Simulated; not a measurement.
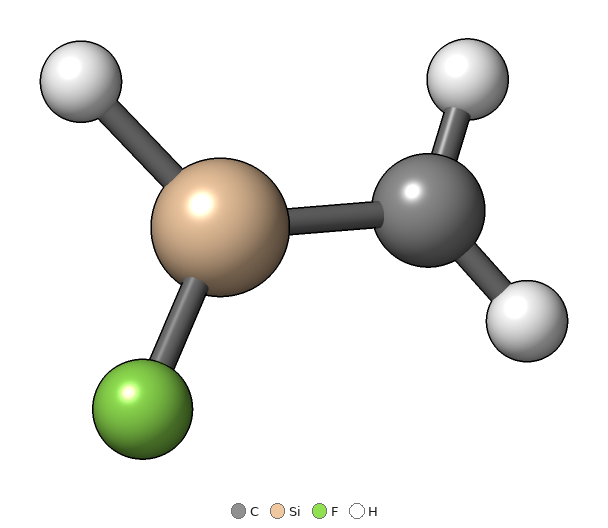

The computed structure is the end point of a PBE0-D4/def2-TZVP optimisation. No frequency run is at hand to confirm it as a minimum. Properties computed with RKS PBE0-D4/def2-TZVPP.

Predict the main results.

The species is CH3FSi.
- HOMO energy (Kohn–Sham orbital): −6.66 eV
- LUMO energy (Kohn–Sham orbital): −0.78 eV
- HOMO–LUMO gap: 5.88 eV

Cost: the PBE0-D4/def2-TZVPP run behind this (6 atoms in its input) took 1.2 s of wall time on 2 threads of Arm Neoverse V2. The host was shared, so the time is rough. The program was a development build.
